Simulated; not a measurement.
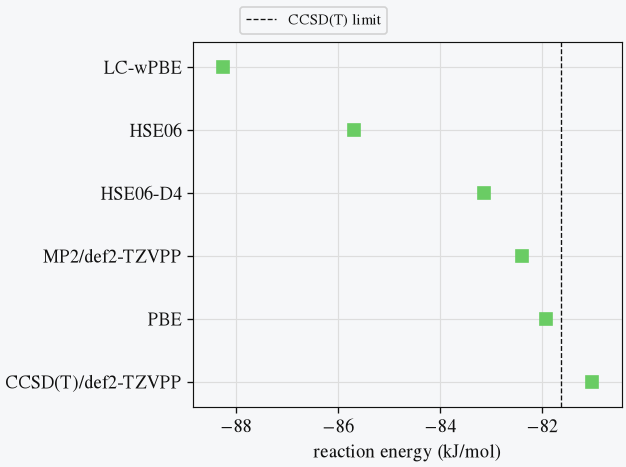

Electronic reaction energy of C₂H₈BNO (CCB(N)O) + NH₃ (N) → BN₂H₅O (NB(N)O) + C₂H₆ (CC) (SMILES in brackets) at several levels (functionals in def2-TZVPP unless a basis is named), isolated molecules at PBE0-D4 triple-zeta geometries, minima by their frequencies, no zero-point or thermal terms. The line is frozen-core CCSD(T) at the basis limit (MP2 extrapolated from triple and quadruple zeta, plus CCSD(T) less MP2 in a smaller set). No dispersion term is added to LC-wPBE, HSE06 and PBE. The distance of MP2/def2-TZVPP and CCSD(T)/def2-TZVPP to the limit includes basis error.

Question: What range do the values span, the line included?

Answer: From −88.3 kJ/mol (LC-wPBE) to −81.0 kJ/mol (CCSD(T)/def2-TZVPP).

Question: What do zero-point energy and temperature add?

Answer: Zero-point change 0.1 kJ/mol; at 298.15 K and 1 bar the CCSD(T) limit plus thermal terms gives an enthalpy of reaction of −81.9 and a free energy of −84.6 kJ/mol (harmonic PBE0-D4 modes, ideal gas).

Caveats: one conformer of each flexible molecule.
